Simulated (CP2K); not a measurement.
# The C K edge of ethylene sulfite in the gas phase

The C K edge of one free molecule of ethylene sulfite (C₂H₄O₃S), computed by linear-response time-dependent DFT in CP2K (PBE with 45 % exact exchange, aug-cc-pVDZ basis) at a relaxed geometry; the core level is corrected by the GW2X method. Each line is drawn as a Gaussian of 0.6 eV full width. The dashed line marks the ionisation threshold.

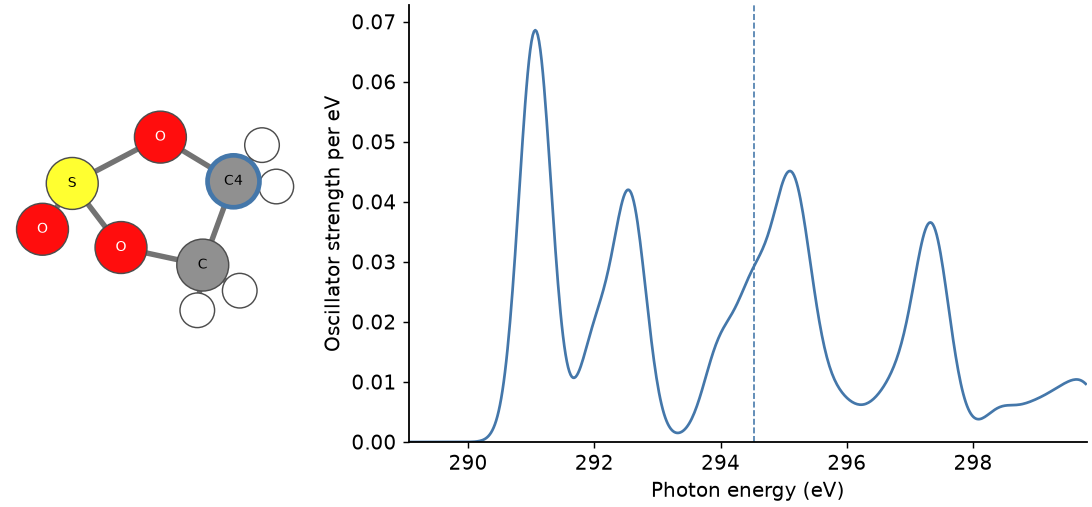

The first maximum lies at 291.1 eV, 3.5 eV below the threshold at 294.5 eV. C4 stands for two atoms with the same bonds; the curves are for one atom. Against measured spectra such C 1s lines come out up to 2.5 eV too high, by how much varies from molecule to molecule. Vibrations aren't included. Past the threshold the finite basis replaces the continuum by separate lines, which shouldn't be read one by one.

Cost of the run (CP2K, core-level spectrum, PBEh(45%), all-electron, C2H4O3S, 10 atoms, basis aug-cc-pVDZ): 21 s of wall time on 2 threads of Arm Neoverse V2, shared host.
